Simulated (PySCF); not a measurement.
**CH5Al (AlH2Me): levels of theory compared**

Wanted: a comparison of 6 runs (MP2/STO-3G, BCCD(T)/STO-3G, CCSDT(Q)/STO-3G, CCSDT/STO-3G, QCISD(T)/STO-3G, CISD/STO-3G) of CH5Al (AlH2Me). 

Program for the calculation: PySCF 2.14.0.

4 further runs of the same task are left out: 4 set aside as unsound or not needed.

## Step 1: The molecule

CH5Al: 7 atoms, total charge 0, spin state singlet. As SMILES, `[H][Al]([H])[CH3]`. The shape comes from GFN2-xTB, which is rough for such elements, and wasn't checked as a minimum.

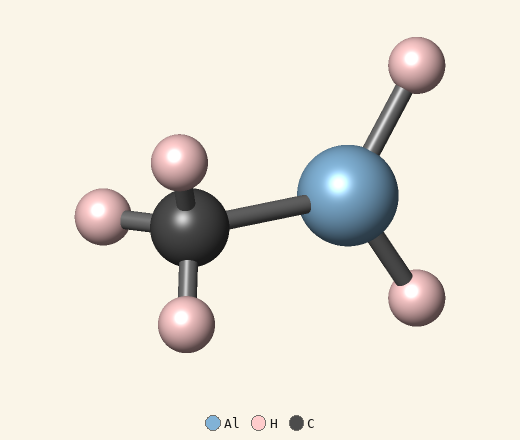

Viewed from a chosen angle; aluminium light blue, hydrogen pink, carbon dark grey.

## Step 2: The energy at MP2/STO-3G (run 1)

Input file input.py:

```python
from pyscf import gto, scf, mp

mol = gto.Mole()
mol.atom = '''
Al     1.005788     1.749849    -0.005367
H      3.929893     1.947797     0.074587
H     -0.296838     4.375869    -0.062021
C     -0.863227    -1.501463    -0.005197
H     -1.093414    -2.312722    -1.899364
H     -2.776461    -1.304459     0.772577
H      0.094278    -2.954851     1.124765
'''
mol.max_memory = 1860
mol.basis = 'sto-3g'
mol.verbose = 4
mol.unit = 'bohr'
mol.build()

hf = scf.RHF(mol)
hf.conv_tol = 1e-10
hf.kernel()
if not hf.converged:
    hf = hf.newton().run(hf.mo_coeff, hf.mo_occ)

pt = mp.MP2(hf, frozen=6).run()
e_tot = pt.e_tot
print(f'total energy: {e_tot:.8f} hartree')
```

The run is started by

```console
$ OMP_NUM_THREADS=1 python input.py
```

Log:

```text
PySCF version 2.14.0

[... 57 lines left out ...]
converged SCF energy = -279.320734124603
[... 1 line left out ...]
******** <class 'pyscf.mp.mp2.RMP2'> ********
nocc = 6, nmo = 13
frozen orbitals 6
E(RMP2) = -279.405617836694  E_corr = -0.084883712090828
E(SCS-RMP2) = -279.417250509421  E_corr = -0.0965163848174645
E_corr(same-spin) = -0.00616623425945668
E_corr(oppo-spin) = -0.0787174778313713
total energy: -279.40561784 hartree
```

Run time: 0.81 s. Hardware: 1 thread of Arm Neoverse V1, shared host; peak memory 0.12 GiB.

## Step 3: A single-point energy at BCCD(T)/STO-3G (run 2)

Input file job.py:

```python
from pyscf import gto, cc
from pyscf.cc.bccd import bccd_kernel_

mol = gto.M(
    atom=[
    ('Al', (0.532240, 0.925980, -0.002840)),
    ('H', (2.079610, 1.030730, 0.039470)),
    ('H', (-0.157080, 2.315610, -0.032820)),
    ('C', (-0.456800, -0.794540, -0.002750)),
    ('H', (-0.578610, -1.223840, -1.005100)),
    ('H', (-1.469240, -0.690290, 0.408830)),
    ('H', (0.049890, -1.563640, 0.595200)),
],
    spin=0,
    verbose=3,
    max_memory=1860,
    basis='sto-3g',
    charge=0,
)

mf = mol.RHF()
mf.conv_tol = 1e-10
mf.kernel()
if not mf.converged:
    mf = mf.newton().run(mf.mo_coeff, mf.mo_occ)

mycc = cc.CCSD(mf, frozen=6).run()
mycc = bccd_kernel_(mycc, diis=True)
e_t = mycc.ccsd_t()
energy = mycc.e_tot + e_t
print(f'total energy: {energy:.8f} hartree')
```

The run is started by

```console
$ OMP_NUM_THREADS=1 python job.py
```

Log:

```text
converged SCF energy = -279.320734104581
E(CCSD) = -279.4377225121742  E_corr = -0.1169884075928989
BCCD loop starts.

[... 20 lines left out ...]
CCSD converged
[... 21 lines left out ...]
CCSD converged
[... 3 lines left out ...]
******** <class 'pyscf.cc.ccsd.CCSD'> ********
CC2 = 0
CCSD nocc = 6, nmo = 13
frozen orbitals 6
max_cycle = 50
direct = 0
conv_tol = 1e-07
conv_tol_normt = 1e-05
diis_space = 6
diis_start_cycle = 0
diis_start_energy_diff = 1e+09
Init E_corr(CCSD) = -0.117529604030021
cycle = 1  E_corr(CCSD) = -0.117532525502594  dE = -2.92147257e-06  norm(t1,t2) = 7.81042e-05
cycle = 2  E_corr(CCSD) = -0.117531921038429  dE = 6.04464165e-07  norm(t1,t2) = 1.12143e-05
cycle = 3  E_corr(CCSD) = -0.117531581975992  dE = 3.39062437e-07  norm(t1,t2) = 2.97852e-06
cycle = 4  E_corr(CCSD) = -0.117531476517234  dE = 1.05458757e-07  norm(t1,t2) = 6.36637e-07
cycle = 5  E_corr(CCSD) = -0.117531462327035  dE = 1.41901993e-08  norm(t1,t2) = 1.68074e-07
CCSD converged
E(CCSD) = -279.4376664213092  E_corr = -0.1175314623270351
BCC iter:    2  E:    -279.437666421309  dE:    1.227e-07  |t1|:    7.049e-06
CCSD(T) correction = -0.000809363957332996
total energy: -279.43847579 hartree
```

It took 1.1 s on 1 thread of Arm Neoverse V1, shared host; peak memory 0.12 GiB.

Runs 3 to 5 aren't shown in full; the table further down has their settings and results.

## Step 4: A single-point energy at CISD/STO-3G (run 6)

Input file run.py:

```python
# AlH2Me
from pyscf import gto, ci

mol = gto.M(
    atom='''
Al     0.532240     0.925980    -0.002840
H      2.079610     1.030730     0.039470
H     -0.157080     2.315610    -0.032820
C     -0.456800    -0.794540    -0.002750
H     -0.578610    -1.223840    -1.005100
H     -1.469240    -0.690290     0.408830
H      0.049890    -1.563640     0.595200
''',
    max_memory=1860,
    basis='sto-3g',
    verbose=4,
)

myscf = mol.RHF()
myscf.conv_tol = 1e-10
myscf.kernel()
if not myscf.converged:
    myscf = myscf.newton().run(myscf.mo_coeff, myscf.mo_occ)

cisd = ci.CISD(myscf, frozen=6)
cisd.kernel()
etot = cisd.e_tot
print(f'total energy: {etot:.8f} hartree')
```

The run is started by

```console
$ OMP_NUM_THREADS=1 python run.py
```

Log:

```text
PySCF version 2.14.0

[... 57 lines left out ...]
converged SCF energy = -279.320734104581
[... 1 line left out ...]
******** <class 'pyscf.ci.cisd.RCISD'> ********
CISD nocc = 6, nmo = 13
frozen orbitals 6
max_cycle = 50
direct = 0
conv_tol = 1e-09
max_cycle = 50
max_space = 12
lindep = 0
nroots = 1
Init t2, MP2 energy = -0.0848837232234023
RCISD converged
E(RCISD) = -279.4314227597376  E_corr = -0.1106886551562369
total energy: -279.43142276 hartree
```

It took 0.83 s on 1 thread of Arm Neoverse V1, shared host; peak memory 0.12 GiB.

## Step 5: All runs side by side

```
run            level  energy (Eh)  dipole moment (D) of the reference  HOMO energy (eV)  LUMO energy (eV)  wall time
  1       MP2/STO-3G  -279.405618                                0.11             -9.03              8.86     0.81 s
  2   BCCD(T)/STO-3G  -279.438476                                   –                 –                 –      1.1 s
  3  CCSDT(Q)/STO-3G  -279.438837                                0.11             -9.03              8.86      1.4 s
  4     CCSDT/STO-3G  -279.438753                                0.11             -9.03              8.86      1.1 s
  5  QCISD(T)/STO-3G  -279.438517                                0.11             -9.03              8.86     0.76 s
  6      CISD/STO-3G  -279.431423                                0.11             -9.03              8.86     0.83 s
```

## Step 6: Summary of results

| quantity | value |
| --- | --- |
| run 6: total energy | -279.43142 Eh |
| run 6: dipole moment (Hartree–Fock density) | 0.11 D |
| run 6: HOMO energy (Hartree–Fock orbitals) | -9.03 eV |
| run 6: LUMO energy (Hartree–Fock orbitals) | 8.86 eV |
| run 6: HOMO–LUMO gap (Hartree–Fock orbitals) | 17.89 eV |
| run 6: correlation energy (6 core orbitals frozen) | -110.7 mEh |

In runs 1, 2, 3, 4, 5, 6 the basis is minimal, so the values are rough. All runs together took 6 s, the longest 1.4 s.
